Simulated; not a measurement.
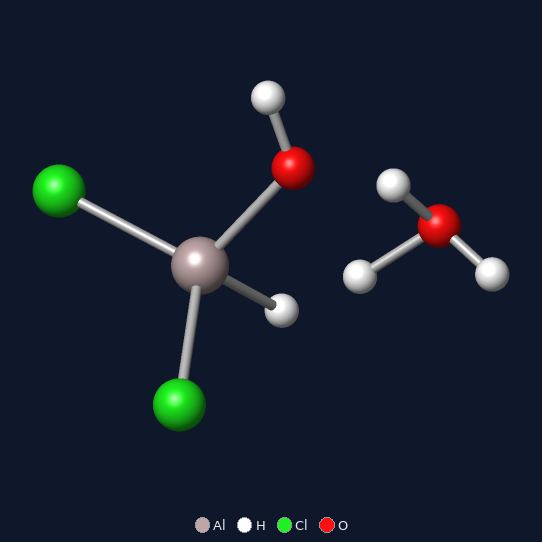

Sticks follow a distance rule. Harmonic vibrations computed with RKS PBE0-D4/def2-TZVP at a stationary point of the same level.

Minimum or transition state?

A first-order saddle point: one imaginary frequency, 727i cm⁻¹.

List the wavenumbers.

24 modes: 727i, 34, 120, 159, 218, 255, 297, 446, 457, 512, 561, 587, 707, 727, 804, 1090, 1365, 1454, 1582, 1585, 1792, 2417, 3845, 3934 cm⁻¹.

The PBE0-D4/def2-TZVP vibrational analysis behind this (10 atoms in its input) needed 1.8 min of wall time on 8 threads of virtual AMD Turin. The host was shared with other jobs. The program was a development build.
